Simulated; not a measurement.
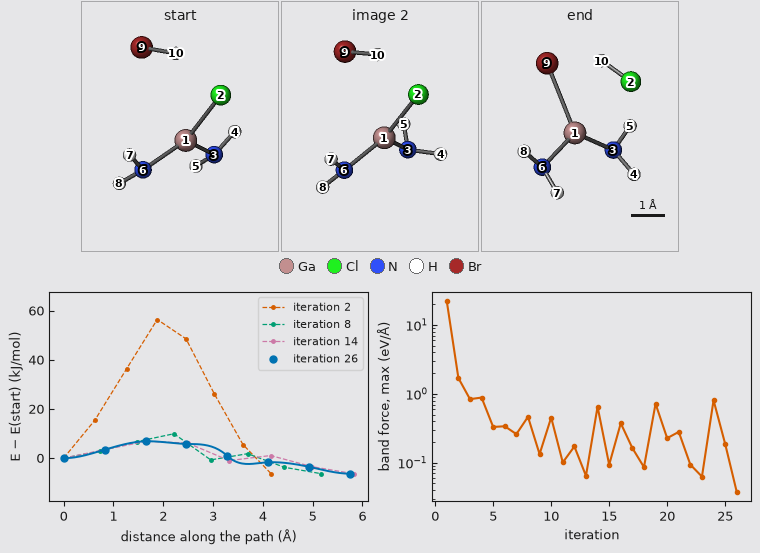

A nudged-elastic-band calculation for GaN$_{2}$H$_{5}$BrCl. Images are numbered from 0 (start) to 7 (end). The plot follows the band through its iterations. The picture is a ball-and-stick view, seen from a free direction.

Method: RKS PBE-D4/def2-SVP. Set-up: 6 movable images; no climbing image; force threshold 0.05 eV/Å; iteration limit 60; starting path through a guess of the saddle point.

Q: How did the profile develop, and is the result final?

A: The run is converged, with reservations. The band converged in 26 iterations. The largest component of the band force went from 22 to 0.038 eV/Å. No image climbed, so unless symmetry puts the highest image on the saddle point, the true maximum along this path can be higher. The first iteration put the highest image at 369.2 kJ/mol. Forward barrier 6.9 kJ/mol, backward barrier 13.2 kJ/mol, with image 2 at the top; the reaction energy is −6.3 kJ/mol.

Run time: the PBE-D4/def2-SVP path search behind this (10 atoms in its input) needed 4.4 min of wall time on 4 threads of Intel Xeon Platinum 8259CL (Skylake/Cascade Lake), with a peak memory of 0.29 GiB. The host was shared, and the program was a development build.
